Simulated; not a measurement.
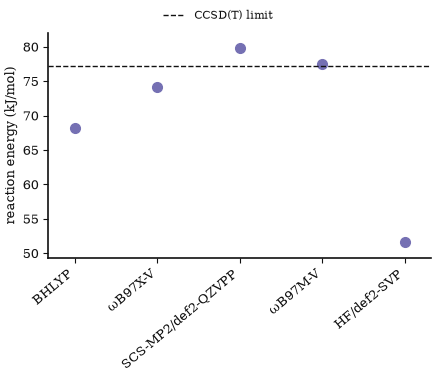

Electronic reaction energy of CH₄AlClSi (Cl[SiH]1[CH2][AlH]1) + H₂ ([H][H]) → CH₅AlSi ([CH2]1[AlH][SiH2]1) + HCl (Cl) (SMILES in brackets) at several levels (functionals in def2-TZVPP unless a basis is named), isolated molecules at PBE0-D4 triple-zeta geometries, minima by their frequencies, no zero-point or thermal terms. The line is frozen-core CCSD(T) at the basis limit (MP2 extrapolated from triple and quadruple zeta, plus CCSD(T) less MP2 in a smaller set). No dispersion term is added to BHLYP. The distance of SCS-MP2/def2-QZVPP and HF/def2-SVP to the limit includes basis error. The limit lies 7.0 kJ/mol from CCSD(T)/def2-TZVPP, so the line itself is uncertain by a part of that.

> What range do the values span, the line included?

From 51.6 kJ/mol (HF/def2-SVP) to 79.8 kJ/mol (SCS-MP2/def2-QZVPP).

> What do zero-point energy and temperature add?

Zero-point change 6.3 kJ/mol; at 298.15 K and 1 bar the CCSD(T) limit plus thermal terms gives an enthalpy of reaction of 81.3 and a free energy of 73.9 kJ/mol (harmonic PBE0-D4 modes, ideal gas).
